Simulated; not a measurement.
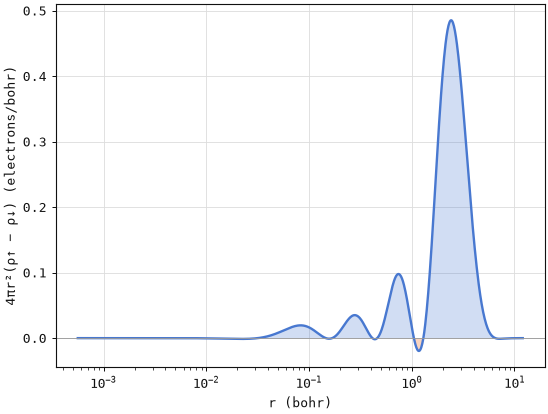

The Th⁺ ion in the configuration [Rn] 6d1 7s2 (high spin). All numbers are computed, not measured: scalar-relativistic Kohn-Sham, r2SCAN, spin-polarised, spherical densities, finite nucleus (the in-house radial solver).

The plot shows the radial spin density.

Read the plot.

The curve integrates to 1 unpaired electron, held by 6d (+1). Its largest value, 0.485 electrons/bohr, lies near r = 2.4 bohr. Regions of the opposite sign hold 0.0051 electrons in all, from the polarisation of filled shells.

Run time: the run behind this took 0.37 s on one thread (processor not recorded).
